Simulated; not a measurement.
# C2H5AlFNS: shift of H9 from C1 to S2, part 3 of 4

Wanted: the energy profile along the shift of H9 from C1 to S2, from relaxed end points and a band of images. SMILES of the start: CS[C]1(F)[NH][AlH]1.

RKS PBE0-D4/def2-SVP.

## (4) The band

crystal.atoms is end A as relaxed above, and neb.final_atoms is end B, turned to lie on A. With 7 inner images the band has 9 in all. The start path is listed, through a guess of the saddle.

Input file input.yaml:

```yaml
crystal:
  periodic: [false, false, false]
  atoms:
    - { symbol: C, position_ang: [-1.696779, 0.441706, -0.934139] }
    - { symbol: S, position_ang: [-1.116165, 0.547619, 0.778866] }
    - { symbol: C, position_ang: [0.333382, -0.507507, 0.695838] }
    - { symbol: F, position_ang: [-0.063498, -1.794767, 0.371687] }
    - { symbol: "N", position_ang: [1.467201, -0.082767, -0.08483] }
    - { symbol: Al, position_ang: [2.009184, -0.091683, 1.577047] }
    - { symbol: H, position_ang: [-1.84515, -0.610216, -1.214831] }
    - { symbol: H, position_ang: [-0.996507, 0.924232, -1.633215] }
    - { symbol: H, position_ang: [-2.660561, 0.966559, -0.986471] }
    - { symbol: H, position_ang: [1.403982, 0.034777, -1.091647] }
    - { symbol: H, position_ang: [3.230412, 0.114948, 2.542296] }
basis:
  gaussian: { orbitals: def2-SVP }
hamiltonian:
  xc: pbe0
  dispersion: d4
neb:
  order_check: false
  images: 7
  f_tol: 0.05
  max_iterations: 45
  final_atoms:
    - { symbol: C, position_ang: [-1.19713417, 0.619186, -1.46736676] }
    - { symbol: S, position_ang: [-1.13969892, 0.69866303, 0.17963194] }
    - { symbol: C, position_ang: [0.18415937, -0.49798378, 0.77078327] }
    - { symbol: F, position_ang: [-0.3971403, -1.75123667, 0.77269806] }
    - { symbol: "N", position_ang: [1.32706926, -0.3614865, -0.06180813] }
    - { symbol: Al, position_ang: [1.8806694, -0.04470439, 1.57305323] }
    - { symbol: H, position_ang: [-1.4790476, -0.29729587, -1.98649709] }
    - { symbol: H, position_ang: [-1.25136541, 1.58633738, -1.96409382] }
    - { symbol: H, position_ang: [-2.13701214, -0.04622825, 0.79191541] }
    - { symbol: H, position_ang: [1.17680213, -0.30371919, -1.07313182] }
    - { symbol: H, position_ang: [3.09819939, 0.34136924, 2.48541671] }
  initial_path:
    images:
      - { positions_ang: [[-1.696779, 0.441706, -0.934139], [-1.116165, 0.547619, 0.778866], [0.333382, -0.507507, 0.695838], [-0.063498, -1.794767, 0.371687], [1.467201, -0.082767, -0.08483], [2.009184, -0.091683, 1.577047], [-1.84515, -0.610216, -1.214831], [-0.996507, 0.924232, -1.633215], [-2.660561, 0.966559, -0.986471], [1.403982, 0.034777, -1.091647], [3.230412, 0.114948, 2.542296]] }
      - { positions_ang: [[-1.70588171, 0.39156256, -0.96643107], [-1.13314599, 0.58192888, 0.73150996], [0.32468452, -0.46038195, 0.63168375], [0.01202483, -1.76008293, 0.32526803], [1.44126421, 0.01526133, -0.16205019], [1.96119367, -0.00914188, 1.5598676], [-1.86893535, -0.65850051, -1.20155245], [-0.99752119, 0.84787442, -1.68676132], [-2.64064911, 1.04452347, -0.7606018], [1.539042, -0.07823247, -1.02130575], [3.13342512, 0.02809007, 2.57097426]] }
      - { positions_ang: [[-1.71498443, 0.34141912, -0.99872314], [-1.15012698, 0.61623877, 0.68415391], [0.31598705, -0.4132569, 0.56752951], [0.08754766, -1.72539886, 0.27884905], [1.41532742, 0.11328965, -0.23927039], [1.91320335, 0.07339924, 1.5426882], [-1.89272071, -0.70678503, -1.1882739], [-0.99853539, 0.77151685, -1.74030764], [-2.62073721, 1.12248794, -0.53473261], [1.67410201, -0.19124193, -0.95096451], [3.03643824, -0.05876785, 2.59965251]] }
      - { positions_ang: [[-1.72408714, 0.29127568, -1.0310152], [-1.16710797, 0.65054865, 0.63679787], [0.30728957, -0.36613185, 0.50337526], [0.16307049, -1.69071479, 0.23243008], [1.38939062, 0.21131798, -0.31649058], [1.86521302, 0.15594036, 1.52550879], [-1.91650606, -0.75506954, -1.17499534], [-0.99954958, 0.69515927, -1.79385397], [-2.60082532, 1.20045242, -0.30886341], [1.80916201, -0.3042514, -0.88062326], [2.93945136, -0.14562578, 2.62833077]] }
      - { positions_ang: [[-1.73318986, 0.24113223, -1.06330727], [-1.18408896, 0.68485854, 0.58944183], [0.29859209, -0.3190068, 0.43922102], [0.23859332, -1.65603072, 0.1860111], [1.36345383, 0.3093463, -0.39371078], [1.8172227, 0.23848148, 1.50832939], [-1.94029142, -0.80335405, -1.16171679], [-1.00056378, 0.61880169, -1.84740029], [-2.58091342, 1.27841689, -0.08299422], [1.94422202, -0.41726086, -0.81028201], [2.84246448, -0.23248371, 2.65700902]] }
      - { positions_ang: [[-1.59917594, 0.33564568, -1.16432214], [-1.17299145, 0.68830966, 0.48698936], [0.26998391, -0.36375104, 0.52211158], [0.07965991, -1.67983221, 0.33268284], [1.35435769, 0.1416381, -0.31073512], [1.83308437, 0.16768501, 1.52451035], [-1.82498046, -0.67683951, -1.36791187], [-1.06326419, 0.86068561, -1.87657367], [-2.4699381, 0.9472556, 0.13573319], [1.75236705, -0.38887544, -0.87599446], [2.90639821, -0.08902047, 2.61411094]] }
      - { positions_ang: [[-1.46516202, 0.43015912, -1.26533701], [-1.16189394, 0.69176078, 0.38453688], [0.24137573, -0.40849529, 0.60500215], [-0.07927349, -1.7036337, 0.47935458], [1.34526155, -0.0260701, -0.22775945], [1.84894605, 0.09688854, 1.54069131], [-1.70966951, -0.55032496, -1.57410694], [-1.1259646, 1.10256953, -1.90574706], [-2.35896278, 0.61609432, 0.35446059], [1.56051207, -0.36049002, -0.94170691], [2.97033193, 0.05444277, 2.57121286]] }
      - { positions_ang: [[-1.33114809, 0.52467256, -1.36635188], [-1.15079643, 0.69521191, 0.28208441], [0.21276755, -0.45323953, 0.68789271], [-0.2382069, -1.72743518, 0.62602632], [1.33616541, -0.1937783, -0.14478379], [1.86480772, 0.02609207, 1.55687227], [-1.59435855, -0.42381041, -1.78030202], [-1.18866501, 1.34445346, -1.93492044], [-2.24798746, 0.28493303, 0.573188], [1.3686571, -0.33210461, -1.00741936], [3.03426566, 0.19790601, 2.52831479]] }
      - { positions_ang: [[-1.19713417, 0.619186, -1.46736676], [-1.13969892, 0.69866303, 0.17963194], [0.18415937, -0.49798378, 0.77078327], [-0.3971403, -1.75123667, 0.77269806], [1.32706926, -0.3614865, -0.06180813], [1.8806694, -0.04470439, 1.57305323], [-1.4790476, -0.29729587, -1.98649709], [-1.25136541, 1.58633738, -1.96409382], [-2.13701214, -0.04622825, 0.79191541], [1.17680213, -0.30371919, -1.07313182], [3.09819939, 0.34136924, 2.48541671]] }
```

Launch:

```
dft run input.yaml --threads 2 --pin off --max-ram 3072MiB --backend cpu --events-out ev --progress --plain --runs-dir out
```

What it wrote:

```text
Warning: RAYON_NUM_THREADS=2 ignored (pool sized by the plan → 2); use --threads N
Engine: dft, aarch64-unknown-linux-gnu
Functional definition: PBE0
  parameter a = 0.25
  parameter kappa = 0.804
  parameter beta = 0.06672455060314922
  exchange = (1 - a)*pbe_x(kappa = kappa, mu = beta*pi^2/3) + a*exact_x
  correlation = pbe_c(beta = beta)
1249 factors; integrals over basis functions are off by at most 4.9e-4 eV
mean field evaluation 1: about -23760.6775 eV, gradient 6.2e1 eV
mean field evaluation 2: about -23728.8153 eV, gradient 1.2e2 eV
mean field evaluation 4: about -23769.2183 eV, gradient 8.9e0 eV
mean field evaluation 8: about -23769.4304 eV, gradient 6.8e-1 eV
mean field evaluation 16: about -23769.4314 eV, gradient 9.9e-5 eV
mean field -23769.43138425 eV, -873.5104918720 hartree, gradient 2.3e-5 eV, S^2 0.000000; 0 other end points of the search recorded, 0 dependent functions left out
[... 4 lines left out ...]
mean field -23766.84037990 eV, -873.4152742182 hartree, gradient 4.6e-5 eV, S^2 0.000000; 0 other end points of the search recorded, 0 dependent functions left out
[... 2 lines left out ...]
NEB end point (image 0): max|allowed force component| = 1.509e-2 eV/Å (the criterion of neb.relax_end_points is 1.000e-2)
NEB end point (image 8): max|allowed force component| = 1.600e-2 eV/Å (the criterion of neb.relax_end_points is 1.000e-2)
[... 1 line left out ...]
mean field -23768.36588898 eV, -873.4713356430 hartree, gradient 5.0e-5 eV, S^2 0.000000; 0 other end points of the search recorded, 0 dependent functions left out
[... 4 lines left out ...]
mean field -23766.36032791 eV, -873.3976326329 hartree, gradient 4.4e-5 eV, S^2 0.000000; 0 other end points of the search recorded, 0 dependent functions left out
[... 3 lines left out ...]
mean field -23765.32406846 eV, -873.3595508007 hartree, gradient 3.5e-5 eV, S^2 0.000000; 0 other end points of the search recorded, 0 dependent functions left out
[... 4 lines left out ...]
mean field -23764.07151856 eV, -873.3135204407 hartree, gradient 2.2e-5 eV, S^2 0.000000; 0 other end points of the search recorded, 0 dependent functions left out
[... 4 lines left out ...]
mean field -23763.21648728 eV, -873.2820986210 hartree, gradient 5.7e-5 eV, S^2 0.000000; 0 other end points of the search recorded, 0 dependent functions left out
[... 3 lines left out ...]
mean field -23762.40539967 eV, -873.2522917011 hartree, gradient 3.1e-5 eV, S^2 0.000000; 0 other end points of the search recorded, 0 dependent functions left out
[... 4 lines left out ...]
mean field -23764.90997230 eV, -873.3443330476 hartree, gradient 1.3e-5 eV, S^2 0.000000; 0 other end points of the search recorded, 0 dependent functions left out
[... from here on, the SCF cycles and remarks between the steps are left out, and one step in 5 is shown ...]
NEB iter   1: max|band force component| = 1.735e1 eV/Å  barrier→ = 7.0129 eV  barrier← = 4.4309 eV  Δτ_max = 0.2000 Å  (268 SCF iters)
NEB iter   2: max|band force component| = 4.077e0 eV/Å  barrier→ = 4.1809 eV  barrier← = 1.5989 eV  Δτ_max = 0.2000 Å  (231 SCF iters)
NEB iter   5: max|band force component| = 2.107e0 eV/Å  barrier→ = 3.2534 eV  barrier← = 0.6714 eV  Δτ_max = 0.1985 Å  (220 SCF iters)
NEB iter  10: max|band force component| = 8.778e-1 eV/Å  barrier→ = 3.7694 eV  barrier← = 1.1874 eV  CI = image 5  Δτ_max = 0.0997 Å  (217 SCF iters)
NEB iter  15: max|band force component| = 1.160e-1 eV/Å  barrier→ = 3.7392 eV  barrier← = 1.1572 eV  CI = image 5  Δτ_max = 0.0559 Å  (207 SCF iters)
NEB iter  20: max|band force component| = 1.055e-1 eV/Å  barrier→ = 3.7161 eV  barrier← = 1.1341 eV  CI = image 5  Δτ_max = 0.0550 Å  (193 SCF iters)
NEB iter  25: max|band force component| = 2.501e-1 eV/Å  barrier→ = 3.6938 eV  barrier← = 1.1118 eV  CI = image 5  Δτ_max = 0.0560 Å  (209 SCF iters)
NEB iter  30: max|band force component| = 2.757e0 eV/Å  barrier→ = 3.6320 eV  barrier← = 1.0500 eV  CI = image 5  Δτ_max = 0.1121 Å  (217 SCF iters)
NEB iter  35: max|band force component| = 7.754e-1 eV/Å  barrier→ = 3.4026 eV  barrier← = 0.8206 eV  CI = image 5  Δτ_max = 0.2000 Å  (218 SCF iters)
NEB iter  40: max|band force component| = 1.482e0 eV/Å  barrier→ = 2.3332 eV  barrier← = -0.2488 eV  CI = image 5  Δτ_max = 0.1013 Å  (218 SCF iters)
NEB iter  45: max|band force component| = 4.035e0 eV/Å  barrier→ = 2.3493 eV  barrier← = -0.2327 eV  CI = image 7  Δτ_max = 0.2000 Å  (217 SCF iters)
[...]
this run last wrote the band of iteration 45 to <dir>
Error: NEB band did not converge after 45 iterations: max|band force component| = 4.04e0 eV/Å (threshold 5.0e-2); raise `neb.max_iterations` in a new run, which can start from the last band evaluated (`neb.initial_path`, with `crystal.atoms` and `neb.final_atoms` set to its first and last images), add images, or start from endpoints closer to local minima. Where this run's directory can be resumed (`checkpoint.write`), a resume goes on for up to `neb.max_iterations` more; to start a new run from the last band, take its images' positions from the `neb_iteration` event of iteration 45 (`data.images[].positions_ang`), in the event stream of the run that computed that iteration (not this run's, if it was resumed behind it). With `checkpoint.write`, `steps/00-neb/state/checkpoint.json` in the run directory holds the last saved band, under `neb.evaluated.images[].positions_ang` (a band under a hybrid functional on support functions is neither saved nor resumed: `neb.initial_path` says where its path is): check the last entry of `neb.iterations` there, which is earlier than 45 if that iteration was not saved or its write failed. If the band's step has no `state` directory and holds `state.next`, a write was cut short, and the file is under `state.next` instead (behind a loss of power it can be under `state.prev`)
this run wrote the band of iteration 45 to <dir> as well, whether or not its events were kept: a new run's `neb.initial_path` can list its `images[].positions_ang`
a run's events are kept only if it was started with --events-out <file>, and are in that file
```

Wall time 32 min (2 threads of Arm Neoverse N1, shared host); peak memory 0.32 GiB.

## (5) The band, image by image

The run ended unconverged after 45 band iterations. The table shows its last band, which is no minimum-energy path. The 7 inner images lie between the fixed ends 0 and 8. Energy is taken from image 0, and the path length is the program's own coordinate along the band.

| image | path (Å) | energy (eV) | H9–C1 (Å) | H9–S2 (Å) | band force (eV/Å) |
| --- | --- | --- | --- | --- | --- |
| 0 | 0.000 | 0.0000 | 1.10 | 2.38 | - |
| 1 | 1.274 | 0.0547 | 1.10 | 2.37 | 0.033 |
| 2 | 2.552 | 0.2159 | 1.10 | 2.38 | 0.107 |
| 3 | 3.834 | -1.0175 | 1.10 | 2.42 | 1.501 |
| 4 | 5.164 | -0.8110 | 1.09 | 2.17 | 0.355 |
| 5 | 6.491 | 2.1456 | 1.66 | 1.26 | 4.035 |
| 6 | 9.433 | 0.5845 | 2.45 | 1.37 | 0.207 |
| 7* | 12.354 | 2.3493 | 2.59 | 1.39 | 0.466 |
| 8 | 15.279 | 2.5820 | 2.54 | 1.39 | - |

The star marks the climbing image.

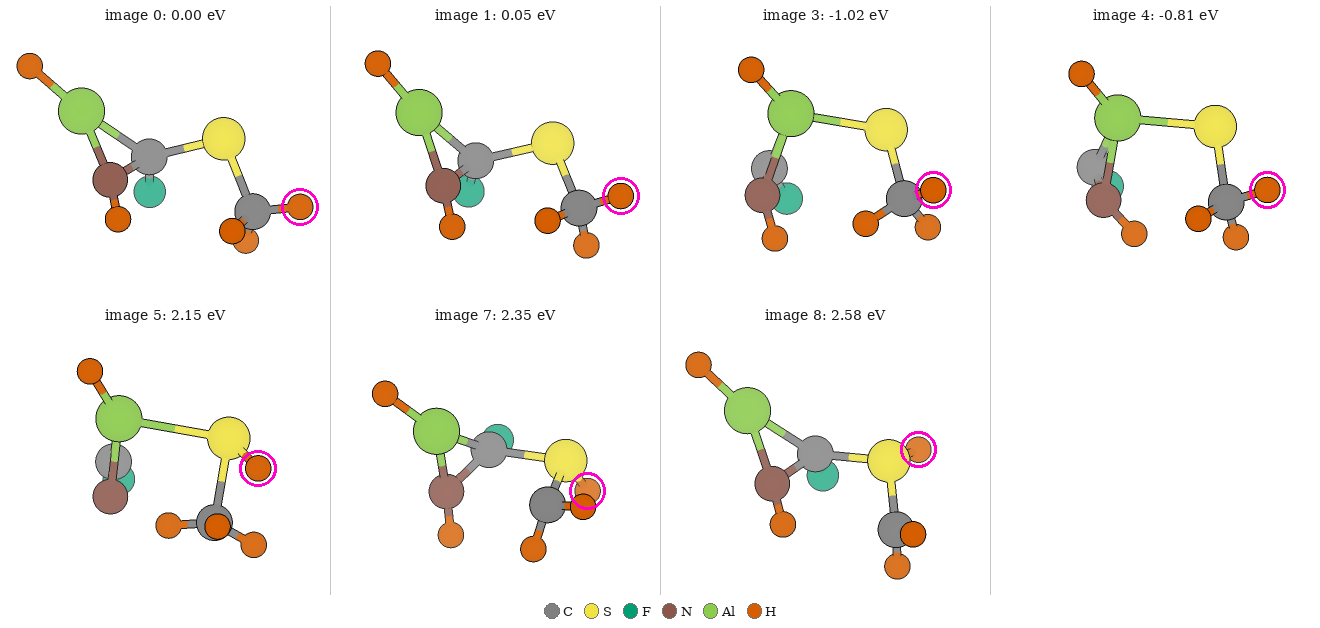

Snapshots along the band, viewed from a free direction. Ringed: H9. Sticks join atoms closer than a bonding distance in each image.

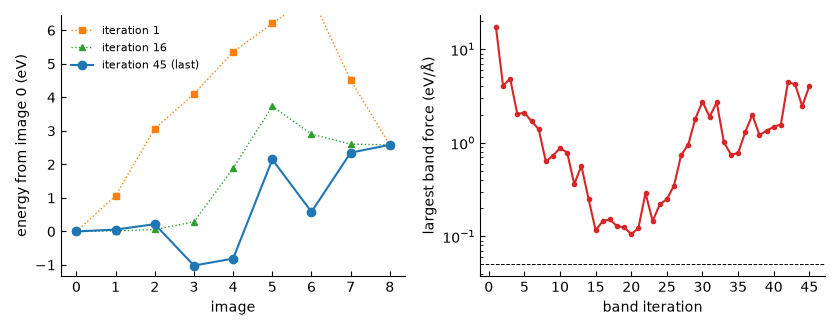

Left: energy of each image for early iterations and the last one (lines only join the points; early values far above the last band run off the scale). Right: the largest band force by iteration, with the threshold dashed.

How the highest energy settled:

```
iteration  highest image above image 0 (eV)  largest band force (eV/Å)
        1                            7.0129                     17.347
        5                            3.2534                      2.107
        9                            3.7193                      0.726
       13                            3.7668                      0.567
       17                            3.7298                      0.152
       21                            3.7082                      0.122
       25                            3.6938                      0.250
       29                            3.6595                      1.811
       33                            3.5346                      1.016
       37                            2.8800                      1.995
       41                            2.5820                      1.567
       45                            2.5820                      4.035
```

Positions of all images (Å):

```xyz
11
image=0 dE=0.0000
C    -1.697    0.442   -0.934
S    -1.116    0.548    0.779
C     0.333   -0.508    0.696
F    -0.063   -1.795    0.372
N     1.467   -0.083   -0.085
Al    2.009   -0.092    1.577
H    -1.845   -0.610   -1.215
H    -0.997    0.924   -1.633
H    -2.661    0.967   -0.986
H     1.404    0.035   -1.092
H     3.230    0.115    2.542
11
image=1 dE=0.0547
C    -1.585    0.527   -0.886
S    -1.228    0.136    0.840
C     0.327   -0.783    0.711
F     0.089   -2.121    0.507
N     1.346   -0.251   -0.153
Al    1.882    0.052    1.489
H    -1.991   -0.333   -1.438
H    -0.674    0.899   -1.382
H    -2.325    1.339   -0.883
H     1.225   -0.226   -1.161
H     2.999    0.704    2.376
11
image=2 dE=0.2159
C    -1.452    0.607   -0.807
S    -1.130   -0.021    0.853
C     0.407   -1.055    0.679
F     0.133   -2.374    0.566
N     1.382   -0.527   -0.221
Al    1.634    0.210    1.384
H    -2.146   -0.029   -1.375
H    -0.493    0.696   -1.345
H    -1.879    1.614   -0.700
H     1.195   -0.469   -1.222
H     2.414    1.292    2.209
11
image=3 dE=-1.0175
C    -1.412    0.751   -0.752
S    -1.218    0.480    1.032
C     0.994   -1.401    0.738
F     0.273   -2.435    0.447
N     1.462   -0.708   -0.210
Al    1.021    0.447    1.341
H    -2.170    0.048   -1.138
H    -0.492    0.591   -1.342
H    -1.763    1.774   -0.940
H     1.190   -0.889   -1.184
H     2.180    1.286    2.028
11
image=4 dE=-0.8110
C    -1.197    0.795   -0.863
S    -1.088    0.801    0.977
C     1.043   -1.551    0.827
F     0.378   -2.677    0.840
N     1.155   -0.853   -0.259
Al    1.076    0.364    1.267
H    -1.666   -0.076   -1.353
H    -0.358    1.178   -1.460
H    -1.919    1.609   -0.861
H     0.465   -0.920   -1.027
H     2.176    1.272    1.933
11
image=5 dE=2.1456
C    -0.809    0.296   -1.182
S    -1.140    0.826    0.680
C     0.847   -1.497    0.948
F     0.324   -2.712    1.028
N     1.194   -0.936   -0.142
Al    1.265    0.292    1.268
H    -1.798    0.033   -1.580
H    -0.534    1.257   -1.673
H    -1.544    1.499   -0.305
H     0.033   -0.442   -0.995
H     2.227    1.326    1.973
11
image=6 dE=0.5845
C    -0.628    0.796   -1.444
S    -1.206    0.887    0.266
C     0.506   -1.413    1.420
F    -0.418   -2.302    1.815
N     1.054   -1.433    0.271
Al    1.361    0.191    1.152
H    -1.396    0.408   -2.121
H    -0.453    1.847   -1.715
H    -1.516   -0.430    0.480
H     0.259    0.135   -1.519
H     2.502    1.256    1.416
11
image=7 dE=2.3493
C    -0.633    1.107   -1.081
S    -1.394    0.451    0.296
C     0.043   -0.621    0.928
F    -0.552   -1.649    1.599
N     1.027   -0.970    0.003
Al    1.643    0.445    0.884
H    -0.466    0.360   -1.870
H    -1.167    1.987   -1.455
H    -2.233   -0.615    0.013
H     0.817   -1.515   -0.833
H     2.980    0.962    1.536
11
image=8 dE=2.5820
C    -1.197    0.619   -1.467
S    -1.140    0.699    0.180
C     0.184   -0.498    0.771
F    -0.397   -1.751    0.773
N     1.327   -0.361   -0.062
Al    1.881   -0.045    1.573
H    -1.479   -0.297   -1.986
H    -1.251    1.586   -1.964
H    -2.137   -0.046    0.792
H     1.177   -0.304   -1.073
H     3.098    0.341    2.485
```

(Part 3 of 4 ends here.)
